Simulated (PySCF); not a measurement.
# Energy and gradient calculation of GeH₂

- system: GeH₂, SMILES [GeH2]
- method: HF/cc-pVDZ, RHF, SS(V)PE solvent ethanol (PySCF 2.14.0)

The geometry comes from this level: PBE0-D4/def2-TZVP. Figures and captions count atoms from 1; the log counts them from 0 in places.

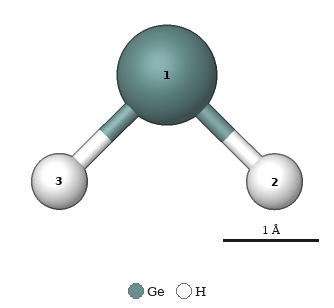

*The structure (ball-and-stick view, seen on its broad side; atoms are numbered from 1 in the order of the input). Sticks mark near contacts.*

Bond lengths as drawn: Ge–H 1.59 Å.

**Summary**

| quantity | value |
| --- | --- |
| outcome | converged |
| total energy | −2076.447090 hartree |
| solvation energy | −0.003279 hartree |
| basis functions | 39 |
| largest force | 0.342 eV/Å |
| HOMO | −9.17 eV |
| LUMO | 0.44 eV |
| dipole moment | 0.09 D |
| hardware | 1 thread of Arm Neoverse V1, 24 GiB of memory available, shared host |
| wall time | 2.5 s |
| peak memory | 0.19 GiB |

Settings noted for this run: tied set to false; conv set to 1e-05; solver set to ADIIS (from DIIS); basis set to cc-pVDZ (from STO-6G).

**The input (input.py)**
```python
from pyscf import gto, scf, solvent

mol = gto.M(
    atom=[
    ('Ge', (-0.570100, 0.405100, -0.263700)),
    ('H', (0.783000, 0.743600, 0.509000)),
    ('H', (-0.212900, -1.148700, -0.245300)),
],
    max_memory=1860,
    verbose=4,
    cart=True,
    basis='cc-pvdz',
    spin=0,
)

mf = mol.RHF()
mf = mf.density_fit(auxbasis='def2-universal-jkfit')
mf = mf.PCM()
mf.with_solvent.method = 'SS(V)PE'
mf.with_solvent.eps = 24.852  # ethanol
mf.conv_tol = 1e-05
mf.DIIS = scf.ADIIS
mf.kernel()

etot = mf.e_tot
print(f'total energy: {etot:.8f} hartree')
grad = mf.nuc_grad_method().kernel()
```

Launched with:
```bash
OMP_NUM_THREADS=1 python input.py
```

**Log**
```
PySCF version 2.14.0

[INPUT] num. atoms = 3
[INPUT] num. electrons = 34
[INPUT] charge = 0
[INPUT] spin (= nelec alpha-beta = 2S) = 0
[INPUT] symmetry False subgroup None
[INPUT] Mole.unit = angstrom
[INPUT] Cartesian GTO integrals (6d 10f)
[INPUT] Symbol           X                Y                Z      unit          X                Y                Z       unit  Magmom
[INPUT]  1 Ge    -0.570100000000   0.405100000000  -0.263700000000 AA   -1.077332863615   0.765528053061  -0.498320779048 Bohr   0.0
[INPUT]  2 H      0.783000000000   0.743600000000   0.509000000000 AA    1.479655555534   1.405200346227   0.961870597404 Bohr   0.0
[INPUT]  3 H     -0.212900000000  -1.148700000000  -0.245300000000 AA   -0.402322691920  -2.170728399288  -0.463549818356 Bohr   0.0

nuclear repulsion = 21.4737020382246
number of shells = 12
number of NR pGTOs = 97
number of NR cGTOs = 39
basis = cc-pvdz
ecp = {}

******** <class 'pyscf.solvent._attach_solvent.PCMDFRHF'> ********
method = PCMDFRHF
initial guess = minao
damping factor = 0
level_shift factor = 0
DIIS = <class 'pyscf.scf.diis.ADIIS'>
diis_start_cycle = 1
diis_space = 8
diis_damp = 0
SCF conv_tol = 1e-05
SCF conv_tol_grad = None
SCF max_cycles = 50
direct_scf = False
******** <class 'pyscf.solvent.pcm.PCM'> (In testing) ********

WARN: PCM is an experimental feature. It is still in testing.
Features and APIs may be changed in the future.

lebedev_order = 29 (302 grids per sphere)
eps = 24.852
frozen = False
Set gradient conv threshold to 0.00316228
Initial guess from minao.
******** <class 'pyscf.df.df.DF'> ********
auxbasis = def2-universal-jkfit
PCM E_diel = -0.00015890425763859
Solvent Energy = -0.00015890425763859
init E= -2075.51724050286
  HOMO = -0.210174885893014  LUMO = -0.0617004090066118  gap/eV = 4.04020
PCM E_diel = -0.00388889744533738
Solvent Energy = -0.00388889744533738
cycle= 1 E= -2076.43772268411  delta_E= -0.92  |g|= 0.136  |ddm|= 1.44
  HOMO = -0.346935254817929  LUMO = 0.00324136107131778  gap/eV = 9.52879
PCM E_diel = -0.00322393643586828
Solvent Energy = -0.00322393643586828
cycle= 2 E= -2076.44630320261  delta_E= -0.00858  |g|= 0.0382  |ddm|= 0.251
  HOMO = -0.336154854134513  LUMO = 0.0162151298585265  gap/eV = 9.58848
PCM E_diel = -0.00327673588682858
Solvent Energy = -0.00327673588682858
cycle= 3 E= -2076.4469812323  delta_E= -0.000678  |g|= 0.0112  |ddm|= 0.0719
  HOMO = -0.337405498140829  LUMO = 0.0156090685917576  gap/eV = 9.60602
PCM E_diel = -0.00327266514625709
Solvent Energy = -0.00327266514625709
cycle= 4 E= -2076.44707048225  delta_E= -8.92e-05  |g|= 0.00403  |ddm|= 0.0275
  HOMO = -0.33710745697136  LUMO = 0.0160036337291523  gap/eV = 9.60864
PCM E_diel = -0.00327818957656621
Solvent Energy = -0.00327818957656621
cycle= 5 E= -2076.44708600641  delta_E= -1.55e-05  |g|= 0.0017  |ddm|= 0.0125
  HOMO = -0.337171854648471  LUMO = 0.0159746168584256  gap/eV = 9.60960
PCM E_diel = -0.00327855551444214
Solvent Energy = -0.00327855551444214
cycle= 6 E= -2076.44708916432  delta_E= -3.16e-06  |g|= 0.000775  |ddm|= 0.00577
  HOMO = -0.337152142901072  LUMO = 0.0159973893795176  gap/eV = 9.60969
```

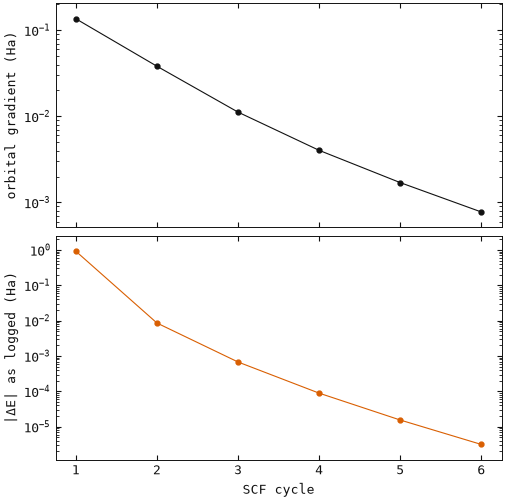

*Convergence of the self-consistent field: orbital gradient and size of the energy change against the SCF cycle.*

The residual falls at every step.

```
PCM E_diel = -0.00327878911772172
Solvent Energy = -0.00327878911772172
Extra cycle  E= -2076.44708985891  delta_E= -6.95e-07  |g|= 0.000367  |ddm|= 0.00278
converged SCF energy = -2076.44708985891
total energy: -2076.44708986 hartree

******** <class 'pyscf.solvent.grad.pcm.PCMGradients'> for <class 'pyscf.solvent._attach_solvent.PCMDFRHF'> ********
unit = Eh/Bohr
--------------- PCMDFRHF (+PCM) gradients ---------------
         x                y                z
0 Ge    -0.0050897139     0.0035918416    -0.0023562326
1 H     0.0024759010    -0.0019625122     0.0011177413
2 H     0.0026134217    -0.0016290922     0.0012382594
----------------------------------------------
```

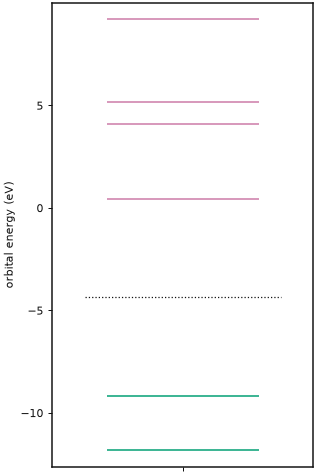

*Orbital energies near the frontier; the dotted line parts filled from empty levels, and levels within 0.02 eV of each other stand side by side.*

Highest filled −9.17 eV, lowest empty 0.44 eV, 9.61 eV apart.
